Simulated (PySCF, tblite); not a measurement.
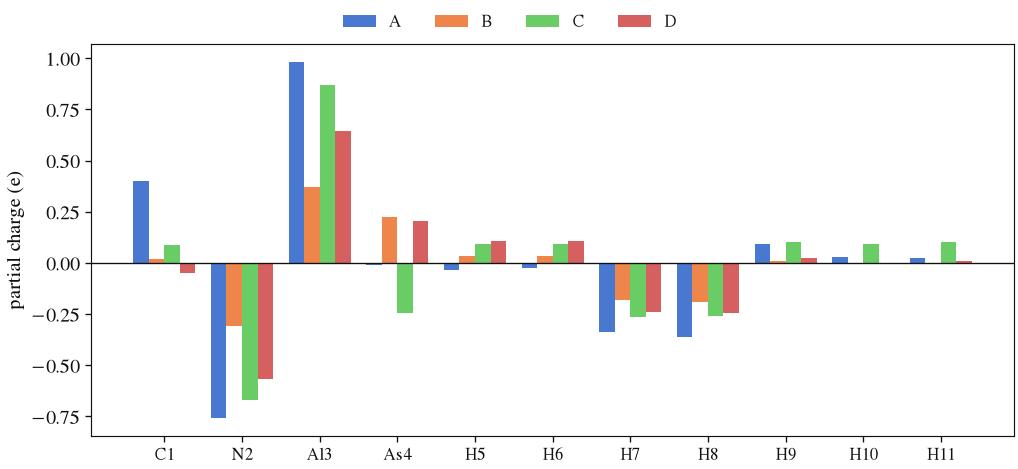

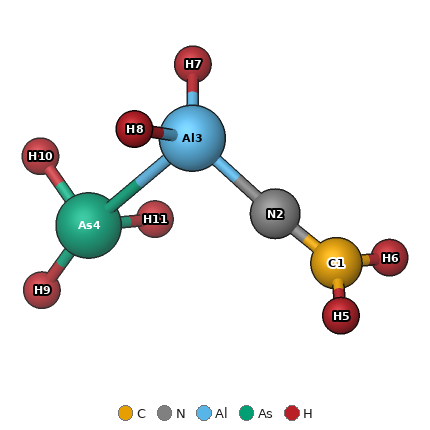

Atomic charges of CH₇AlAsN, singlet by 4 schemes, PBE0/pcSseg-1 with PySCF, at a GFN2-xTB geometry (a minimum by its frequencies).

### The schemes are ESP fit, Hirshfeld, IAO and Mulliken. Which series is which?

A: ESP fit (Al3 0.98 e); B: Hirshfeld (Al3 0.37 e); C: Mulliken (Al3 0.87 e); D: IAO (Al3 0.64 e).

Caveats: the tight-binding geometry is rougher than a DFT one and adds to the error; one conformer of a flexible molecule.
